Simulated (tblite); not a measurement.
**Geometry relaxation, with input and output: C$_{6}$H$_{11}$P$_{2}$ (charge −1) (part 1 of 2)**

The run: geometry relaxation of C$_{6}$H$_{11}$P$_{2}$, charge −1, SMILES PC[P-]C1=CCCC1. Method and program: GFN2-xTB geometry optimisation, gas phase (tblite 0.8.0).

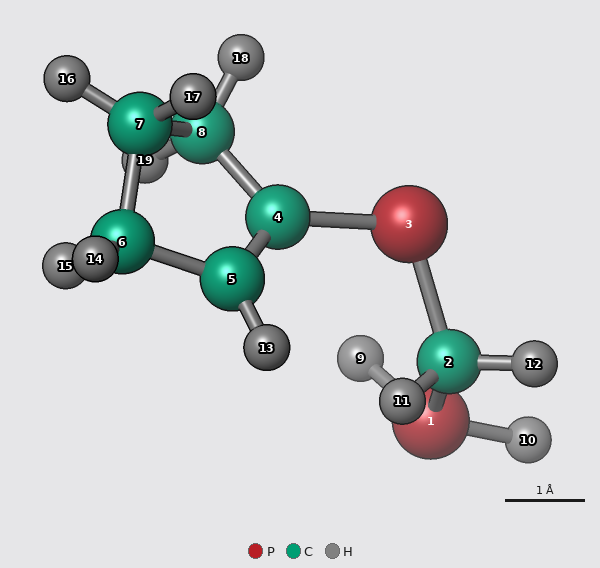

Figure 1. The structure as given in the input (ball-and-stick view, seen at a tilt; atoms are numbered from 1 in the order of the input). Bond lengths as drawn: C–C 1.32 to 1.53 Å, C–H 1.08 to 1.13 Å, C–P 1.81 to 1.84 Å and H–P 1.44 to 1.46 Å.

Input file:
```
{"job": {"kind": "relax", "xc": "GFN2-xTB", "basis": "xTB"}, "charge": -1, "multiplicity": 1}
P      3.623300     0.231800    -0.632600
C      2.450100    -1.119800    -0.195400
P      1.278700    -0.605300     1.102600
C     -0.267800    -0.117400     0.309800
C     -0.809200    -0.570400    -0.809500
C     -2.114200     0.127900    -1.068100
C     -2.516300     0.380900     0.386200
C     -1.180400     0.916400     0.911800
H      3.158900     1.537900    -0.171200
H      4.965600    -0.006000    -0.162900
H      1.828200    -1.443200    -1.054800
H      2.988400    -2.034800     0.195100
H     -0.392200    -1.323800    -1.473100
H     -2.829400    -0.480100    -1.607300
H     -1.972800     1.160900    -1.497200
H     -3.339800     1.103000     0.504900
H     -2.695800    -0.599100     0.842400
H     -1.133600     0.952200     2.008600
H     -1.051400     1.898100     0.418400
```

The first line tells a small driver script what to run in tblite; the rest is the geometry in Å.

Run on 1 CPU thread, shared host.

Run as:
```bash
OMP_NUM_THREADS=1 python <driver script> task.json out
```

Log:
```
step      E/eV     max force
  0    -642.07459    2.963
  1    -642.41728    2.332
  2    -642.85269    1.823
  3    -643.03057    1.245
  4    -643.14111    0.909
  5    -643.21783    0.684
  6    -643.26521    0.609
  7    -643.28723    0.364
  8    -643.30510    0.308
  9    -643.32458    0.408
 10    -643.35611    0.574
 11    -643.37883    0.480
 12    -643.39398    0.373
 13    -643.40670    0.397
 14    -643.41716    0.336
 15    -643.42787    0.305
 16    -643.43629    0.207
 17    -643.44249    0.242
 18    -643.44952    0.291
 19    -643.45939    0.317
 20    -643.47130    0.322
 21    -643.48279    0.228
 22    -643.49212    0.205
 23    -643.49962    0.217
 24    -643.50714    0.262
 25    -643.51528    0.266
 26    -643.52253    0.192
 27    -643.52820    0.156
 28    -643.53258    0.151
 29    -643.53606    0.154
 30    -643.53895    0.125
 31    -643.54172    0.130
 32    -643.54454    0.136
 33    -643.54750    0.153
 34    -643.55016    0.148
 35    -643.55279    0.127
 36    -643.55493    0.089
 37    -643.55714    0.099
 38    -643.55911    0.123
 39    -643.56271    0.148
 40    -643.56645    0.151
 41    -643.57014    0.117
 42    -643.57291    0.136
 43    -643.57532    0.117
 44    -643.57751    0.106
 45    -643.57887    0.137
 46    -643.57989    0.162
 47    -643.58196    0.102
 48    -643.58396    0.067
 49    -643.58604    0.095
 50    -643.58827    0.144
 51    -643.59101    0.153
 52    -643.59377    0.111
 53    -643.59570    0.087
 54    -643.59671    0.070
 55    -643.59736    0.054
 56    -643.59785    0.065
 57    -643.59827    0.066
 58    -643.59867    0.037
 59    -643.59906    0.038
 60    -643.59937    0.038
 61    -643.59968    0.036
 62    -643.60001    0.042
 63    -643.60039    0.045
 64    -643.60084    0.053
 65    -643.60143    0.054
 66    -643.60227    0.075
 67    -643.60354    0.085
 68    -643.60521    0.084
 69    -643.60683    0.077
 70    -643.60808    0.076
 71    -643.60908    0.100
 72    -643.60942    0.121
 73    -643.61107    0.087
 74    -643.61241    0.092
 75    -643.61441    0.105
 76    -643.61525    0.074
 77    -643.61626    0.072
 78    -643.61746    0.070
 79    -643.61854    0.072
 80    -643.61946    0.064
 81    -643.62045    0.073
 82    -643.62164    0.089
 83    -643.62318    0.107
 84    -643.62502    0.105
 85    -643.62714    0.103
 86    -643.62930    0.154
 87    -643.63096    0.130
 88    -643.63307    0.132
 89    -643.63551    0.129
 90    -643.63839    0.118
 91    -643.64172    0.115
 92    -643.64509    0.139
 93    -643.64854    0.169
 94    -643.65285    0.151
 95    -643.65715    0.205
 96    -643.66405    0.209
 97    -643.67204    0.203
 98    -643.67979    0.257
 99    -643.68585    0.269
100    -643.69560    0.202
101    -643.70493    0.097
102    -643.70638    0.096
103    -643.70544    0.184
104    -643.70844    0.067
105    -643.70916    0.063
106    -643.71028    0.055
107    -643.71168    0.070
108    -643.71228    0.073
109    -643.71310    0.065
110    -643.71368    0.061
111    -643.71445    0.091
112    -643.71534    0.100
113    -643.71614    0.066
114    -643.71671    0.055
115    -643.71722    0.059
116    -643.71788    0.078
117    -643.71874    0.088
118    -643.71961    0.069
119    -643.72028    0.055
120    -643.72077    0.047
121    -643.72125    0.054
122    -643.72176    0.057
123    -643.72219    0.047
124    -643.72245    0.033
125    -643.72262    0.027
126    -643.72278    0.032
127    -643.72296    0.040
128    -643.72315    0.038
129    -643.72332    0.025
130    -643.72344    0.021
131    -643.72355    0.025
132    -643.72372    0.034
133    -643.72399    0.049
134    -643.72440    0.054
135    -643.72490    0.053
136    -643.72533    0.053
137    -643.72565    0.039
138    -643.72592    0.037
139    -643.72621    0.042
140    -643.72649    0.044
141    -643.72676    0.038
142    -643.72706    0.040
143    -643.72743    0.050
144    -643.72794    0.063
145    -643.72856    0.083
146    -643.72918    0.073
147    -643.72975    0.057
148    -643.73023    0.050
149    -643.73065    0.048
150    -643.73102    0.055
151    -643.73131    0.038
152    -643.73149    0.025
153    -643.73159    0.023
154    -643.73166    0.018
155    -643.73172    0.018
156    -643.73176    0.010
157    -643.73178    0.006
```

Trajectory as extended XYZ (Å, eV, eV/Å), 12 of the 158 frames kept, from step=0 to step=157:
```
19
Properties=species:S:1:pos:R:3:forces:R:3 step=0 energy=-642.07459
P     3.6233    0.2318   -0.6326    0.5630   0.7710  -2.8050
C     2.4501   -1.1198   -0.1954   -0.1280  -1.1200   0.3470
P     1.2787   -0.6053    1.1026   -1.1960   0.7810   1.7000
C    -0.2678   -0.1174    0.3098    1.8850   0.0650   0.6300
C    -0.8092   -0.5704   -0.8095   -0.1810  -0.3980  -1.5090
C    -2.1142    0.1279   -1.0681    0.0420   0.4800   0.4060
C    -2.5163    0.3809    0.3862   -0.0110   0.2390  -0.0290
C    -1.1804    0.9164    0.9118   -0.5870  -0.3980   0.3170
H     3.1589    1.5379   -0.1712    0.6140  -1.5290   0.7460
H     4.9656   -0.0060   -0.1629   -1.2140   0.3160   0.8220
H     1.8282   -1.4432   -1.0548    0.7440   0.3570  -0.0560
H     2.9884   -2.0348    0.1951   -0.1630   0.8860  -0.4030
H    -0.3922   -1.3238   -1.4731   -0.1560   0.2800   0.0710
H    -2.8294   -0.4801   -1.6073   -0.1880   0.1250  -0.3790
H    -1.9728    1.1609   -1.4972   -0.1530  -0.9390  -0.3260
H    -3.3398    1.1030    0.5049    0.0060  -0.3920   0.0850
H    -2.6958   -0.5991    0.8424   -0.4160   0.3680   0.1640
H    -1.1336    0.9522    2.0086    0.1470   0.2830  -0.3580
H    -1.0514    1.8981    0.4184    0.3930  -0.1750   0.5790
19
Properties=species:S:1:pos:R:3:forces:R:3 step=14 energy=-643.41716
P     3.6165    0.2179   -0.9013   -0.1460  -0.1470   0.0280
C     2.4102   -1.0439   -0.2153    0.1850  -0.1470  -0.1120
P     1.3316   -0.3748    1.1580   -0.0730  -0.0020   0.0360
C    -0.1929   -0.0978    0.2981    0.2420  -0.0380   0.0100
C    -0.7468   -0.5411   -0.8472    0.0230   0.0170  -0.1250
C    -2.1025    0.0825   -1.0613    0.0040   0.0560   0.0490
C    -2.5063    0.4065    0.3791   -0.0100   0.0020  -0.0260
C    -1.1657    0.8553    0.9549   -0.1440   0.0180   0.0550
H     3.1864    1.2623   -0.1038    0.0000   0.1190  -0.0740
H     4.6294   -0.0661    0.0084    0.0300   0.0410   0.0090
H     1.7923   -1.4408   -1.0307    0.1960   0.0620   0.1540
H     3.0591   -1.8459    0.1743   -0.3170   0.0340  -0.1070
H    -0.3290   -1.2154   -1.5764    0.0690   0.0630   0.0140
H    -2.8106   -0.5606   -1.5899   -0.0380  -0.0790   0.0330
H    -2.0155    1.0251   -1.6303   -0.0400  -0.1000  -0.0240
H    -3.3145    1.1420    0.4725    0.1240   0.0070  -0.0490
H    -2.8139   -0.5175    0.8776   -0.0570   0.0490   0.0060
H    -1.1048    0.8583    2.0422   -0.0400  -0.0900   0.0510
H    -0.9327    1.8631    0.5987   -0.0080   0.1370   0.0720
19
Properties=species:S:1:pos:R:3:forces:R:3 step=29 energy=-643.53606
P     3.6590    0.0845   -0.9344    0.0830   0.0310   0.0280
C     2.3888   -1.0582   -0.2187   -0.0620  -0.0800   0.1160
P     1.3772   -0.2960    1.1676    0.0300   0.0190  -0.0910
C    -0.1371   -0.0017    0.3024    0.0140  -0.0100   0.0600
C    -0.6442   -0.4046   -0.8772    0.0440   0.0070   0.0130
C    -2.0753    0.0134   -1.0637    0.0520   0.0220  -0.0200
C    -2.4893    0.4777    0.3398   -0.0150  -0.0510  -0.0050
C    -1.1724    0.8119    1.0467   -0.0600  -0.0070   0.0320
H     3.1315    1.2515   -0.3998    0.0120   0.0020  -0.1180
H     4.5685    0.0097    0.1216   -0.0850  -0.0200  -0.0140
H     1.7345   -1.4024   -1.0215    0.0590   0.0450   0.0090
H     2.9205   -1.9358    0.1631    0.0790   0.0020  -0.0080
H    -0.1337   -0.9576   -1.6475   -0.0510  -0.0040  -0.0280
H    -2.6977   -0.8154   -1.4249   -0.0270   0.0220   0.0120
H    -2.1705    0.8258   -1.7986    0.0040   0.0570   0.0030
H    -3.1906    1.3174    0.3147    0.0440  -0.0220   0.0290
H    -2.9660   -0.3524    0.8643   -0.0820  -0.0140   0.0060
H    -1.1749    0.5626    2.1096   -0.0770   0.0150   0.0140
H    -0.9381    1.8787    0.9643    0.0410  -0.0140  -0.0370
19
Properties=species:S:1:pos:R:3:forces:R:3 step=43 energy=-643.57532
P     3.7711   -0.0408   -0.9414   -0.0420  -0.0040   0.0410
C     2.4110   -1.0643   -0.1996    0.0060   0.0460  -0.0010
P     1.4103   -0.2545    1.1588   -0.0060   0.0720   0.0910
C    -0.1456   -0.0248    0.3485    0.0030   0.0950  -0.0690
C    -0.6228   -0.3662   -0.8629   -0.0090   0.0350  -0.0030
C    -2.0625    0.0163   -1.0577   -0.0230   0.0130   0.0150
C    -2.5071    0.4876    0.3342    0.0050   0.0040   0.0430
C    -1.2094    0.7438    1.1085    0.0670  -0.0110  -0.0250
H     3.1743    1.2038   -0.8068   -0.0470  -0.0290  -0.0420
H     4.4577    0.1452    0.2505    0.0320   0.0250   0.0280
H     1.7642   -1.3975   -1.0084   -0.0300  -0.0340  -0.0640
H     2.9178   -1.9482    0.2019    0.0310  -0.0660   0.0300
H    -0.0781   -0.8324   -1.6662   -0.0410  -0.0600  -0.0070
H    -2.6640   -0.8322   -1.4120   -0.0090   0.0320  -0.0040
H    -2.1816    0.8204   -1.7979    0.0540   0.0160  -0.0350
H    -3.1263    1.3865    0.2903   -0.0520  -0.0040  -0.0320
H    -3.0903   -0.2918    0.8275    0.0030  -0.0620   0.0130
H    -1.2734    0.4487    2.1581    0.0240  -0.0290  -0.0290
H    -0.9551    1.8097    1.0823    0.0360  -0.0390   0.0510
19
Properties=species:S:1:pos:R:3:forces:R:3 step=57 energy=-643.59827
P     3.8207   -0.0938   -0.9053   -0.0150  -0.0280   0.0580
C     2.4298   -1.0731   -0.1698   -0.0380  -0.0170   0.0000
P     1.4165   -0.2024    1.1466    0.0050  -0.0030  -0.0040
C    -0.1415   -0.0144    0.3278    0.0250   0.0100  -0.0020
C    -0.6378   -0.3856   -0.8671    0.0070   0.0340  -0.0100
C    -2.0604    0.0579   -1.0650   -0.0050   0.0010  -0.0130
C    -2.5064    0.4810    0.3409    0.0050  -0.0170  -0.0030
C    -1.2039    0.7327    1.1099    0.0040  -0.0010   0.0000
H     3.1559    1.1174   -1.0081   -0.0360   0.0050  -0.0100
H     4.3834    0.2879    0.3078   -0.0080   0.0120  -0.0220
H     1.7963   -1.4088   -0.9924    0.0000  -0.0120   0.0050
H     2.9036   -1.9628    0.2672    0.0000   0.0230  -0.0160
H    -0.1228   -0.8985   -1.6634    0.0120   0.0200   0.0290
H    -2.6942   -0.7405   -1.4712   -0.0080   0.0030  -0.0140
H    -2.1208    0.9037   -1.7678    0.0040  -0.0100   0.0110
H    -3.1580    1.3594    0.3223    0.0240  -0.0120   0.0160
H    -3.0608   -0.3348    0.8123    0.0160  -0.0030  -0.0080
H    -1.2539    0.3853    2.1439    0.0020   0.0060   0.0070
H    -0.9557    1.7987    1.1391    0.0060  -0.0100  -0.0240
```

Run time: the GFN2-xTB geometry optimisation behind this (19 atoms in its input) took 1.3 s on one thread of Arm Neoverse V1, with a peak memory of 0.24 GiB. The machine was shared, so the time is rough.
